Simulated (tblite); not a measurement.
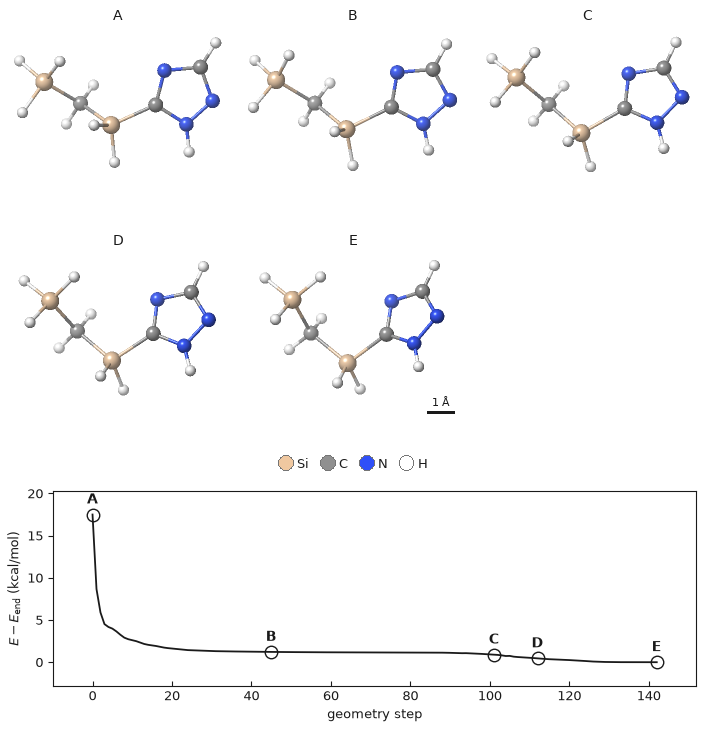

Frames of a relaxation of C₃H₉N₃Si₂, marked on the history of the run. The picture is a ball-and-stick view, seen face on.

The calculation used GFN2-xTB geometry optimisation, gas phase (tblite 0.8.0). 

> What happens along the run?

An H atom moves most after the best rigid fit: 1.46 Å. By element the largest moves are H 1.46 Å, N 0.93 Å, Si 0.79 Å, C 0.49 Å. Near-neighbour distances that change, for instance: C–H 1.135 → 1.090 Å, C–Si 1.833 → 1.876 Å, C–Si 1.867 → 1.906 Å, H–N 1.044 → 1.007 Å. Among the angles between lasting bonds that change: N–C–N 104.4° → 114.0°, C–N–N 112.2° → 103.1°, Si–C–Si 106.3° → 115.4°. Among other motions, torsion angles change about C–Si by about 65°, C–Si by about 45°. Over 142 geometry steps the energy falls by 17.5 kcal/mol. From step 0 to 45: H atoms move most (0.33 Å), energy −16.3 kcal/mol. From step 45 to 101: an H atom moves most (0.47 Å), energy −0.32 kcal/mol. From step 101 to 112: an H atom moves most (0.44 Å), energy −0.45 kcal/mol. From step 112 to 142: an H atom moves most (0.47 Å), energy −0.45 kcal/mol.

| step | E − E(0), kcal/mol |
| --- | --- |
| 0 | 0.00 |
| 1 | -8.84 |
| 2 | -11.61 |
| 3 | -12.99 |
| 4 | -13.33 |
| 5 | -13.52 |
| 6 | -13.85 |
| 7 | -14.25 |
| 8 | -14.59 |
| 9 | -14.78 |
| 10 | -14.89 |
| 17 | -15.68 |
| 24 | -16.07 |
| 31 | -16.19 |
| 38 | -16.24 |
| 45 | -16.28 |
| 52 | -16.31 |
| 59 | -16.33 |
| 66 | -16.34 |
| 73 | -16.35 |
| 79 | -16.36 |
| 86 | -16.37 |
| 93 | -16.44 |
| 100 | -16.58 |
| 107 | -16.89 |
| 114 | -17.12 |
| 121 | -17.28 |
| 128 | -17.46 |
| 135 | -17.50 |
| 142 | -17.50 |

The GFN2-xTB geometry optimisation behind this (17 atoms in its input) needed 2.5 s on one thread of Intel Xeon at 2.5 GHz, with a peak memory of 0.18 GiB. The host was shared with other jobs, which can slow a run.
